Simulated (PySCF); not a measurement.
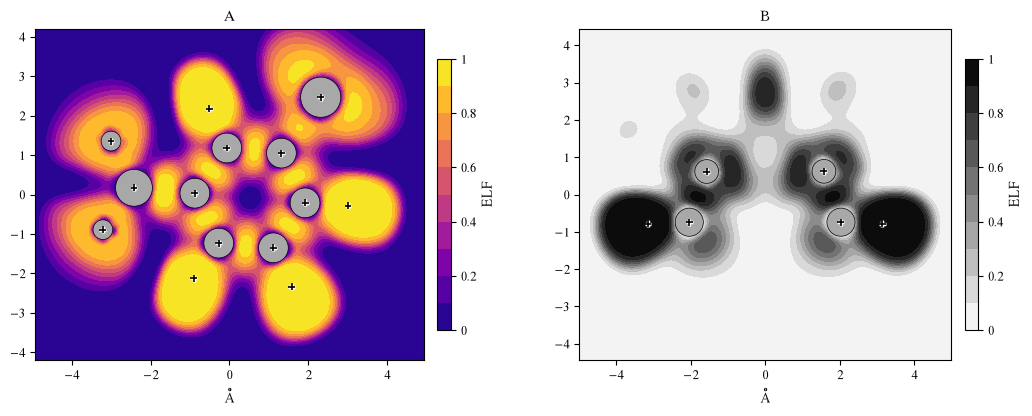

The electron localisation function of 2 systems, each on a plane through atoms (crosses mark nuclei in the plane; grey discs cover the cores).

All numbers below come from PySCF 2.14.0, CAM-B3LYP/def2-SVPD, SCF density, gas phase.

System 1: C4H14GeN2 (SMILES [H][Ge]([H])([N](C)C)[N](C)C), the plane of atoms N11, C13 and H18. Geometry: PBE0-D3(BJ)/def2-SVP.

```yaml
atoms:
  - { symbol: Ge, position_ang: [-1.0870, 0.0016, -0.7580] }
  - { symbol: N, position_ang: [-1.2195, 0.0399, 1.0757] }
  - { symbol: C, position_ang: [-0.9503, 1.2584, 1.7899] }
  - { symbol: C, position_ang: [-0.9813, -1.1555, 1.8381] }
  - { symbol: H, position_ang: [-1.5613, 1.3182, 2.7110] }
  - { symbol: H, position_ang: [-1.2053, 2.1351, 1.1736] }
  - { symbol: H, position_ang: [0.1114, 1.3669, 2.1005] }
  - { symbol: H, position_ang: [-1.2580, -2.0493, 1.2567] }
  - { symbol: H, position_ang: [0.0771, -1.2781, 2.1546] }
  - { symbol: H, position_ang: [-1.5946, -1.1638, 2.7596] }
  - { symbol: N, position_ang: [0.6005, -0.0371, -1.4869] }
  - { symbol: C, position_ang: [1.4013, 1.1568, -1.5158] }
  - { symbol: C, position_ang: [1.3610, -1.2571, -1.4851] }
  - { symbol: H, position_ang: [2.0635, 1.2689, -0.6302] }
  - { symbol: H, position_ang: [0.7628, 2.0529, -1.5664] }
  - { symbol: H, position_ang: [2.0552, 1.1717, -2.4090] }
  - { symbol: H, position_ang: [0.6932, -2.1327, -1.5156] }
  - { symbol: H, position_ang: [2.0154, -1.3152, -2.3762] }
  - { symbol: H, position_ang: [2.0181, -1.3701, -0.5959] }
  - { symbol: H, position_ang: [-1.7259, 1.3107, -1.2500] }
  - { symbol: H, position_ang: [-1.7632, -1.3063, -1.2003] }
```

System 2: C6H4BClF2 (SMILES FB(F)c1cccc(Cl)c1), the molecular plane. Geometry: PBE0-D3(BJ)/def2-SVP.

```
atom    x (Å)    y (Å)    z (Å)
   F   2.9682   0.9133   0.1096
   B   2.2543  -0.1784   0.3135
   F   2.9022  -1.2575   0.7176
   C   0.7213  -0.1894   0.0885
   C  -0.0256  -1.3539   0.3185
   C  -1.4023  -1.3611   0.1140
   C  -2.0517  -0.2086  -0.3237
   C  -1.3111   0.9520  -0.5541
  Cl  -2.1179   2.3843  -1.0987
   C   0.0652   0.9700  -0.3511
   H   0.4826  -2.2582   0.6609
   H  -1.9815  -2.2693   0.2945
   H  -3.1304  -0.1987  -0.4885
   H   0.6258   1.8884  -0.5366
```

Match each panel to its system.

Panel A is system 2, C6H4BClF2: the plane holds F, B, C, Cl and H. B–F (1.32 Å): the ELF peaks at about 0.85 between the atoms; a polar covalent bond. Panel B is system 1, C4H14GeN2: the plane holds N, C and H. C–N (1.44 Å): the ELF peaks at about 0.95 between the atoms; a covalent bond.

Of two timed runs behind this (TDDFT CAM-B3LYP/def2-SVPD; inputs of 14 to 21 atoms), the shorter needed 58 s of wall time and the longer 4.5 min, on 1 to 2 threads of AMD EPYC 7B13 or Arm Neoverse V1. The hosts were shared with other jobs, which can slow a run.
